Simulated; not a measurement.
# CsH: zone-centre modes as displacements

CsH in the hexagonal space group P6₃/mmc, a = 4.283 Å and c = 7.686 Å. The arrows show how the atoms move in two of the vibrations at the zone centre; half a period later all arrows turn round. Modes computed with PBEsol by linear response (a plane-wave cutoff of 420 eV and 6 × 6 × 4 k-points), at the computed lattice constants.

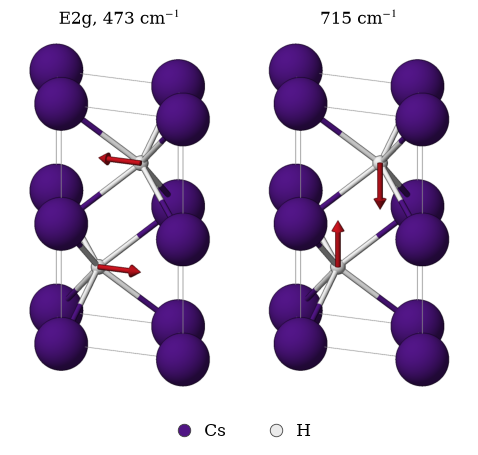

The E2g mode at 473 cm⁻¹ is twofold, so the motion can also point elsewhere; in it the Cs atoms stay at rest and the H atoms move. It is seen in Raman scattering. The mode at 715 cm⁻¹: the Cs atoms stay at rest and the H atoms move.

This is a hypothetical crystal: its structure was drawn up for calculations, not measured.

Cost of the run (DFPT phonons and Raman tensors, PBEsol, CsH, 4 atoms, k-mesh 6×6×4, cutoff 420 eV): 2.6 min of wall time on 4 threads of Arm Neoverse V1, shared host.
